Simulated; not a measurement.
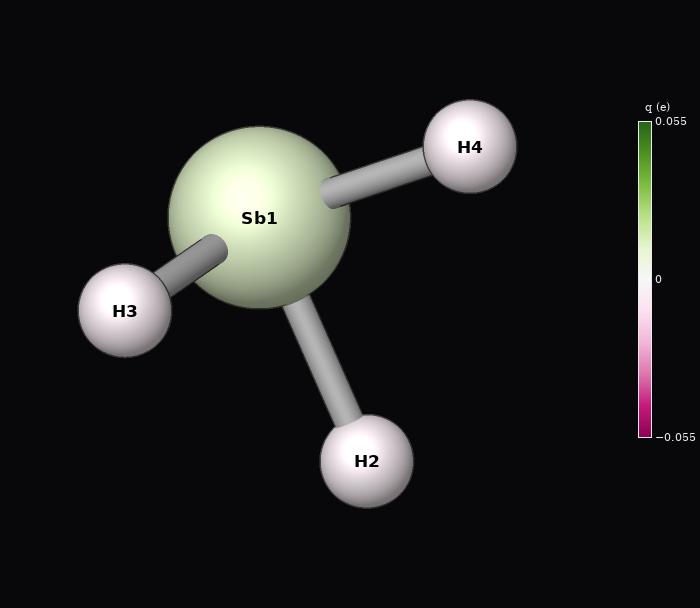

Atoms are coloured by their Mulliken charges. The computed structure is the end point of a PBE0-D4/def2-TZVP optimisation. No frequency run is at hand to confirm it as a minimum. Method: RKS PBE0-D4/def2-TZVP, core potentials on Sb.

List the Mulliken charges.

```csv
atom,value (e)
Sb1,0.01
H2,0.00
H3,0.00
H4,0.00
```

Mulliken values depend strongly on the basis set and can even reverse the polarity of a bond.

The PBE0-D4/def2-TZVP relaxation behind this (4 atoms in its input) took 1.6 s (wall time) on 4 threads of Arm Neoverse V1. The host was shared, so the time is rough. The program was a development build.
